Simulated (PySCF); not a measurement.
```xyz
13

C     2.0665    0.6225   -1.6268
C     1.5257   -0.0966   -0.8083
C     0.8412   -0.9325    0.1482
P    -0.5026   -0.1104    1.2129
C    -1.6541    0.5364   -0.0763
O     0.1275    1.0576    1.9256
O    -1.1633   -1.2694    1.9195
H     2.5393    1.2811   -2.3280
H     1.5442   -1.3170    0.9058
H     0.3780   -1.8037   -0.3427
H    -2.0893   -0.2818   -0.6707
H    -2.4670    1.0573    0.4536
H    -1.1448    1.2549   -0.7360
```

Geometry: PBE0-D3(BJ)/def2-SVP.

The calculation used DFT single point, gas phase, functional wB97X (PySCF).

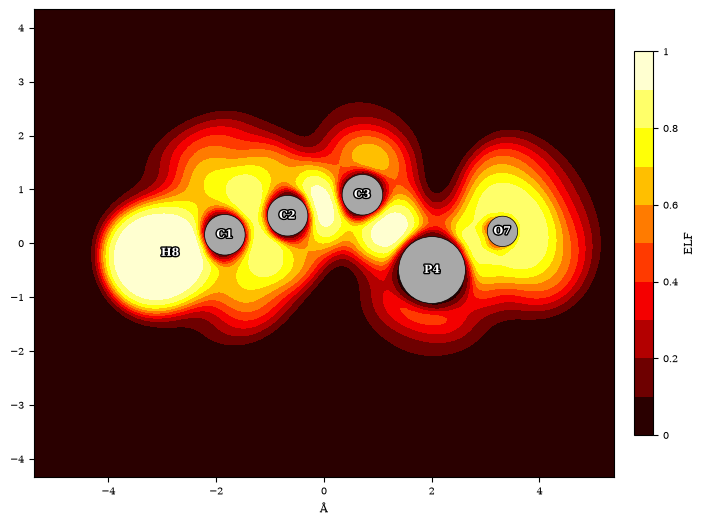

C4H6O2P (charge −1). Electron localisation function on the plane of atoms C2, C3 and P4. Grey discs cover the atomic cores.

### Interpret the plot.

The section cuts through C, P, O and H sites. C–C (1.22 Å): the ELF peaks at about 0.80 between the atoms: a short, multiple covalent bond. P–O (1.51 Å): the ELF peaks at about 0.85 between the atoms; a short, strongly polar bond. C–H (1.07 Å): the ELF climbs to about 1 towards the hydrogen, as it does in any bond to H: a covalent bond by its length. C–P (1.90 Å): the ELF peaks at about 0.95 between the atoms (localised, covalent bonding). The ELF also peaks beside O7, away from the bonds: lone-pair regions.

Cost: the PySCF run behind this (13 atoms in its input) took 9.1 s on one thread of Intel Xeon 6975P-C, with a peak memory of 0.63 GiB. The host was shared, so the time is rough.
